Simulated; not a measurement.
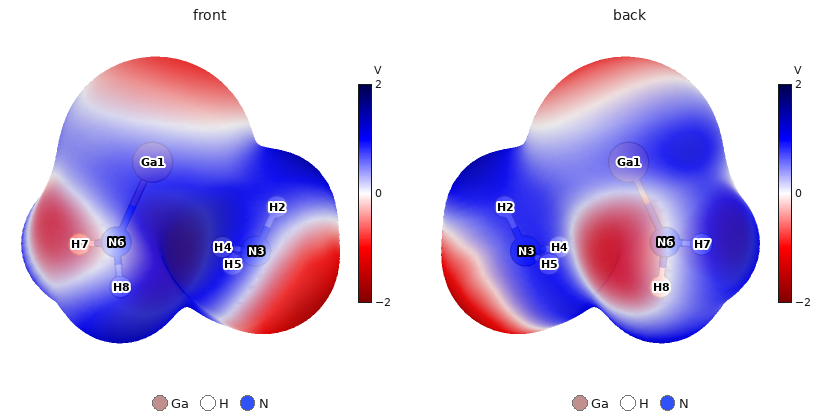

The picture shows: GaH2N···NH3. The molecular electrostatic potential painted on the density surface at 0.002 e/bohr³, seen from the front and from behind; the colour scale runs from red (negative) to blue (positive).

All numbers below come from an electronic-structure code, RKS PBE/def2-SVP.

```xyz
8

Ga   -0.7459   -0.9236    0.8146
H     1.9048    0.0688    1.2665
N     1.9547    0.2533    0.2578
H     1.9282   -0.6462   -0.2372
H     1.1327    0.8079   -0.0131
N    -1.1656    0.0138   -0.7856
H    -2.1363    0.1989   -1.0695
H    -0.5537    0.2271   -1.5830
```

Where is the surface potential most negative and most positive?

The most negative region (about −1.6 V, or −37 kcal/mol for a unit charge) lies over N3, the most positive (about +1.6 V, or +37 kcal/mol for a unit charge) over H4. N3 is a likely acceptor of a hydrogen bond.

Timing: the PBE/def2-SVP relaxation behind this (8 atoms in its input) needed 15 s of wall time on 2 threads of Arm Neoverse V1, with a peak memory of 0.12 GiB. The host was shared, so the time is rough. The program was a development build.
